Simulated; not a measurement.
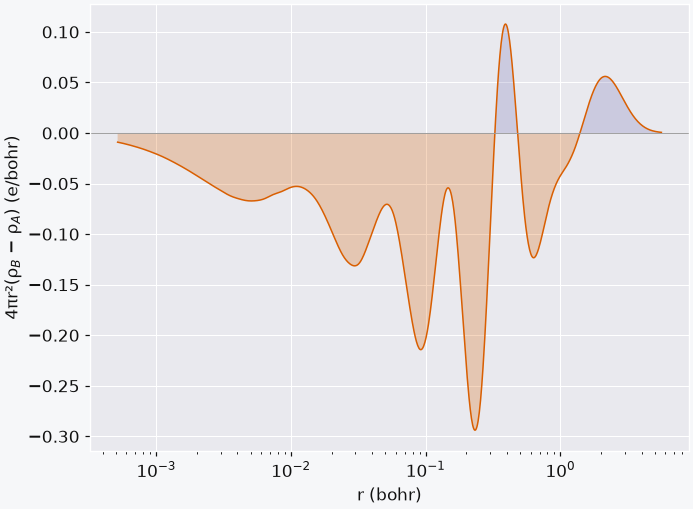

The berkelium ion Bk²⁺ in [Rn] 5f9 (open shells shared over both j by 2j + 1) was computed by two methods: Slater X-alpha with alpha = 0.667; Slater X-alpha with alpha = 0.707. Both runs are Dirac and spherical. Computed with the in-house radial solver.

The plot shows the radial density of run B less that of run A; on the logarithmic r axis, areas aren't charges.

A is Slater X-alpha with alpha = 0.707 and B is Slater X-alpha with alpha = 0.667.

Where does the charge move between the methods?

Answer. B holds 0.10 electrons more than A where the difference is positive (most at r = 0.39 bohr) and as many fewer where it is negative (most at r = 0.23 bohr), out of 95 electrons.

Time and hardware: two timed runs behind this took 0.26 s of wall time each, on one thread (processor not recorded).
